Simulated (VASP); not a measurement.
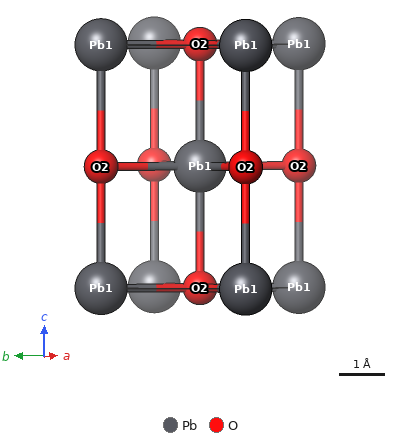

The input geometry (ball-and-stick view of the cell 2 times as large as that of the calculation, set on its symmetry axes, seen at an oblique angle; atoms are numbered from 1 in the order of the input). Near neighbours in the crystal (not all of them lie inside the picture): Pb has 6 O at 2.45 to 2.74 Å; O has 6 Pb at 2.45 to 2.74 Å.

PbO: single-point calculation

The run: single-point calculation of PbO (2 atoms in the cell). Method and program: DFT, plane waves, PAW, settings varied from a PBE run (VASP 6.6.1).

The structure was built on a prototype by a generator. The geometry comes from this level: r2SCAN (a point of a series of strains).

## INCAR
```
ENCUT = 520.000000
GGA = PE
PREC = Accurate
IBRION = -1
ISIF = 2
NBANDS = 17
NSW = 0
LASPH = .TRUE.
LCHARG = .FALSE.
LWAVE = .FALSE.
LREAL = .FALSE.
EDIFF = 1e-08
ISMEAR = 1
SIGMA = 0.2
NELM = 62
```

## KPOINTS
```
KPOINTS created by Atomic Simulation Environment
0
Gamma
8 8 8
0 0 0
```

## POSCAR
```
Pb O
 1.0000000000000000
     0.0000000000000000    2.4537755714000000    2.7434185644000002
     2.4537755714000000    0.0000000000000000    2.7434185644000002
     2.4537755714000000    2.4537755714000000    0.0000000000000000
 Pb  O
   1   1
Cartesian
  0.0000000000000000  0.0000000000000000  0.0000000000000000
  2.4537755713999996  2.4537755713999996  2.7434185643999998
```

Hardware: 1 CPU thread, shared host.

Run as:
```bash
mpirun -np 1 vasp_std
```

## OSZICAR
```
N       E                     dE             d eps       ncg     rms          rms(c)
DAV:   1     0.171523895156E+03    0.17152E+03   -0.10501E+04  2039   0.146E+03
DAV:   2     0.430606246109E+00   -0.17109E+03   -0.16245E+03  2137   0.359E+02
DAV:   3    -0.120574961196E+02   -0.12488E+02   -0.12405E+02  2454   0.103E+02
DAV:   4    -0.123123992154E+02   -0.25490E+00   -0.25472E+00  2567   0.148E+01
DAV:   5    -0.123197897422E+02   -0.73905E-02   -0.73899E-02  2817   0.254E+00    0.863E+00
DAV:   6    -0.103938726558E+02    0.19259E+01   -0.14076E+01  2771   0.291E+01    0.459E+00
DAV:   7    -0.101637449791E+02    0.23013E+00   -0.16853E+00  2444   0.108E+01    0.144E+00
DAV:   8    -0.101804819699E+02   -0.16737E-01   -0.34508E-01  2194   0.583E+00    0.152E+00
DAV:   9    -0.101469440512E+02    0.33538E-01   -0.45368E-02  2297   0.243E+00    0.184E-01
DAV:  10    -0.101473408297E+02   -0.39678E-03   -0.43000E-03  2428   0.510E-01    0.164E-01
DAV:  11    -0.101470531844E+02    0.28765E-03   -0.77812E-04  2191   0.235E-01    0.141E-02
DAV:  12    -0.101470519152E+02    0.12693E-05   -0.20467E-05  2782   0.407E-02    0.718E-03
DAV:  13    -0.101470515335E+02    0.38166E-06   -0.23878E-06  2458   0.173E-02    0.163E-03
DAV:  14    -0.101470517260E+02   -0.19245E-06   -0.24025E-07  2255   0.478E-03    0.219E-04
DAV:  15    -0.101470517391E+02   -0.13115E-07   -0.13776E-08  2421   0.100E-03    0.238E-04
DAV:  16    -0.101470517397E+02   -0.64801E-09   -0.30774E-09  1353   0.859E-04
   1 F= -.10147052E+02 E0= -.10147233E+02  d E =0.544694E-03
```

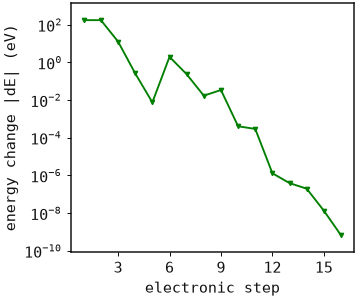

Convergence of the self-consistent field: energy change |dE| against the electronic step. It takes 16 electronic steps. The density is held fixed in the first few steps, and dE rises again when its update begins.

## Parts of OUTCAR
```
k-points           NKPTS =     59   k-points in BZ     NKDIM =     59   number of bands    NBANDS=     17

   NELECT =      20.0000    total number of electrons

   dimension x,y,z NGX =    28 NGY =   28 NGZ =   28
   dimension x,y,z NGXF=    56 NGYF=   56 NGZF=   56

  energy-cutoff  :      520.00
  volume of cell :       33.04
      direct lattice vectors                 reciprocal lattice vectors
     0.000000000  2.453775571  2.743418564    -0.203767617  0.203767617  0.182254362
     2.453775571  0.000000000  2.743418564     0.203767617 -0.203767617  0.182254362
     2.453775571  2.453775571  0.000000000     0.203767617  0.203767617 -0.182254362

 k-points in reciprocal lattice and weights: KPOINTS created by Atomic Simulation Env
   0.00000000  0.00000000  0.00000000       0.002
   0.12500000  0.00000000  0.00000000       0.016
   0.25000000  0.00000000  0.00000000       0.016
   0.37500000  0.00000000  0.00000000       0.016
   0.50000000  0.00000000  0.00000000       0.008
   0.12500000  0.12500000  0.00000000       0.004
   0.25000000  0.12500000  0.00000000       0.016
   0.37500000  0.12500000  0.00000000       0.016
   0.50000000  0.12500000  0.00000000       0.016
  -0.37500000  0.12500000  0.00000000       0.016
  -0.25000000  0.12500000  0.00000000       0.016
  -0.12500000  0.12500000  0.00000000       0.008
   0.25000000  0.25000000  0.00000000       0.004
   0.37500000  0.25000000  0.00000000       0.016
   0.50000000  0.25000000  0.00000000       0.016
  -0.37500000  0.25000000  0.00000000       0.016
  -0.25000000  0.25000000  0.00000000       0.008
   0.37500000  0.37500000  0.00000000       0.004
   0.50000000  0.37500000  0.00000000       0.016
  -0.37500000  0.37500000  0.00000000       0.008
   0.50000000  0.50000000  0.00000000       0.002
   0.12500000  0.00000000  0.12500000       0.008
   0.25000000  0.00000000  0.12500000       0.031
   0.37500000  0.00000000  0.12500000       0.031
   0.50000000  0.00000000  0.12500000       0.031
  -0.37500000  0.00000000  0.12500000       0.031
  -0.25000000 -0.00000000  0.12500000       0.031
  -0.12500000  0.00000000  0.12500000       0.016
   0.37500000  0.25000000  0.12500000       0.016
   0.50000000  0.25000000  0.12500000       0.031
  -0.37500000  0.25000000  0.12500000       0.031
  -0.25000000  0.25000000  0.12500000       0.031
  -0.12500000  0.25000000  0.12500000       0.016
   0.50000000  0.37500000  0.12500000       0.016
  -0.37500000  0.37500000  0.12500000       0.031
  -0.25000000  0.37500000  0.12500000       0.016
  -0.37500000  0.50000000  0.12500000       0.008
   0.25000000  0.00000000  0.25000000       0.008
   0.37500000 -0.00000000  0.25000000       0.031
   0.50000000  0.00000000  0.25000000       0.031
  -0.37500000 -0.00000000  0.25000000       0.031
  -0.25000000  0.00000000  0.25000000       0.016
   0.37500000  0.12500000  0.25000000       0.016
   0.50000000  0.12500000  0.25000000       0.031
  -0.37500000  0.12500000  0.25000000       0.016
  -0.37500000  0.37500000  0.25000000       0.016
  -0.25000000  0.37500000  0.25000000       0.031
  -0.12500000  0.37500000  0.25000000       0.016
  -0.25000000  0.50000000  0.25000000       0.008
   0.37500000  0.00000000  0.37500000       0.008
   0.50000000  0.00000000  0.37500000       0.031
  -0.37500000 -0.00000000  0.37500000       0.016
   0.50000000  0.12500000  0.37500000       0.016
  -0.37500000  0.12500000  0.37500000       0.031
  -0.25000000  0.12500000  0.37500000       0.016
  -0.12500000  0.50000000  0.37500000       0.008
   0.50000000  0.00000000  0.50000000       0.004
  -0.37500000  0.12500000  0.50000000       0.008
  -0.25000000  0.25000000  0.50000000       0.004

 E-fermi :   7.9216

 k-point     1 :       0.0000    0.0000    0.0000
  band No.  band energies     occupation
      1     -10.9066      2.00000
      2      -8.9442      2.00000
      3      -8.8892      2.00000
      4      -8.8892      2.00000
      5      -8.7865      2.00000
      6      -8.6704      2.00000
      7       0.1526      2.00000
      8       4.4939      2.00000
      9       4.4939      2.00000
     10       5.0527      2.00000
     11      14.9555      0.00000
     12      17.4472      0.00000
     13      17.4472      0.00000
     14      17.8961      0.00000
     15      19.1090      0.00000
     16      19.4223      0.00000
     17      19.4223      0.00000

 k-point     2 :       0.1250    0.0000    0.0000
  band No.  band energies     occupation
      1     -10.7970      2.00000
      2      -8.9256      2.00000
      3      -8.8936      2.00000
      4      -8.8748      2.00000
      5      -8.7877      2.00000
      6      -8.6918      2.00000
      7      -0.1489      2.00000
      8       4.6059      2.00000
      9       4.7871      2.00000
     10       5.1743      2.00000
     11      13.6031      0.00000
     12      15.5696      0.00000
     13      16.5910      0.00000
     14      17.4553      0.00000
     15      19.8870      0.00000
     16      19.9751      0.00000
     17      21.0033      0.00000

 k-point     3 :       0.2500    0.0000    0.0000
  band No.  band energies     occupation
      1     -10.5132      2.00000
      2      -8.9224      2.00000
      3      -8.9070      2.00000
      4      -8.8526      2.00000
      5      -8.7550      2.00000
      6      -8.7301      2.00000
      7      -0.7452      2.00000
      8       4.8924      2.00000
      9       5.0027      2.00000
     10       5.8718      2.00000
     11      11.1534     -0.00000
     12      13.7765      0.00000
     13      15.1649      0.00000
     14      17.3141      0.00000
     15      20.9696      0.00000
     16      21.0081      0.00000
     17      22.5126      0.00000

 k-point     4 :       0.3750    0.0000    0.0000
  band No.  band energies     occupation
      1     -10.1890      2.00000
      2      -8.9661      2.00000
      3      -8.9291      2.00000
      4      -8.8678      2.00000
      5      -8.7295      2.00000
      6      -8.6898      2.00000
      7      -1.2320      2.00000
      8       5.0811      2.00000
      9       5.2083      2.00000
     10       6.7472      2.00000
     11       9.2116     -0.00000
     12      12.5488      0.00000
     13      14.0340      0.00000
     14      17.6240      0.00000
     15      22.2096      0.00000
     16      22.2516      0.00000
     17      22.5506      0.00000

 k-point     5 :       0.5000    0.0000    0.0000
  band No.  band energies     occupation
      1     -10.0350      2.00000
      2      -8.9931      2.00000
      3      -8.9474      2.00000
      4      -8.8842      2.00000
      5      -8.7188      2.00000
      6      -8.6590      2.00000
      7      -1.4124      2.00000
      8       5.1101      2.00000
      9       5.3505      2.00000
     10       7.3135      2.00015
     11       8.2969     -0.02332
     12      12.0949      0.00000
     13      13.6045      0.00000
     14      17.9119      0.00000
     15      22.0033      0.00000
     16      23.0345      0.00000
     17      23.6793      0.00000

 [... the levels of 53 k-points are left out ...]

 k-point    59 :      -0.2500    0.2500    0.5000
  band No.  band energies     occupation
      1     -10.8446      2.00000
      2      -8.8877      2.00000
      3      -8.8877      2.00000
      4      -8.7755      2.00000
      5      -8.5586      2.00000
      6      -7.4520      2.00000
      7       0.9785      2.00000
      8       2.2797      2.00000
      9       2.2797      2.00000
     10       5.9667      2.00000
     11      11.1214     -0.00000
     12      12.2722      0.00000
     13      12.2722      0.00000
     14      19.0542      0.00000
     15      19.0542      0.00000
     16      23.8939      0.00000
     17      26.3186      0.00000

  Total        3.8990127      3.8990127      0.4969321      0.0000000      0.0000000      0.0000000
  in kB      189.0921452    189.0921452     24.0999357      0.0000000      0.0000000      0.0000000
  external PRESSURE =     134.0947420 kB  Pullay stress =       0.0000000 kB

 POSITION                                       TOTAL-FORCE (eV/Angst)
 -----------------------------------------------------------------------------------
      0.00000      0.00000      0.00000         0.000000      0.000000      0.000000
      2.45378      2.45378      2.74342        -0.000000     -0.000000      0.000000
 -----------------------------------------------------------------------------------
    total drift:                                0.000000      0.000000      0.000000

  FREE ENERGIE OF THE ION-ELECTRON SYSTEM (eV)
  ---------------------------------------------------
  free  energy   TOTEN  =       -10.1470517397 eV

  energy  without entropy=      -10.1475964341  energy(sigma->0) =      -10.14723330
```

## Results in brief

```tsv
quantity	value
outcome	converged
space group (tolerance 0.01 Å)	I4/mmm (139)
electrons treated	20
free energy	−10.1471 eV
Fermi energy	7.922 eV
band gap	0.51 eV
pressure	13.41 GPa
largest force (length of the vector)	under 0.001 eV/Å
wall time	16 s
peak memory	0.17 GiB
```

## Notes

Settings chosen away from the usual ones: EDIFF = 1e-08; ISMEAR = 1; SIGMA = 0.2; NELM = 62. These settings are looser than, or depart from, a standard set-up, so the numbers are not reference values for this system. Spin–orbit coupling is left out, which matters for Pb.

Hardware: one MPI rank of Intel Xeon 6975P-C. The machine was shared with other jobs.
